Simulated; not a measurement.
# Layer-resolved density of states of YAlO₃ (001), YO below and AlO₂ above, 2 units

The density of states of YAlO₃ (001), YO below and AlO₂ above, 2 units, projected onto the atoms of each layer (PBE, 10 × 10 k-points in the plane). Symbols along the top name the layers, the dashed line is the valence edge. The brightest or darkest 1 % of values share one colour.

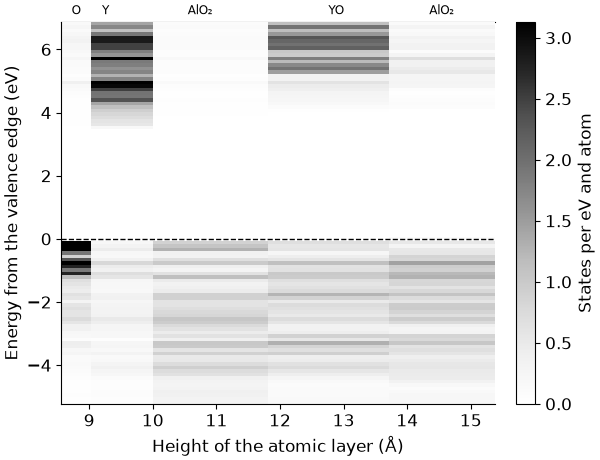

On this mesh of k-points the gap is 3.42 eV, and no layer has states in it. In the top 1 eV of the valence band the O layer at 8.8 Å has the most states per atom (3.07 per eV), in the lowest 1 eV of the conduction band the Y layer at 9.3 Å (0.87). Only some of the empty bands were computed, so the map stops below the last of them and may lack states near its top.

Measured cost: 69 s on 8 threads of Arm Neoverse N1, shared host (relaxation of atoms and DOS, PBE, YAlO3, 10 atoms, k-mesh 10×10×1, cutoff 420 eV).
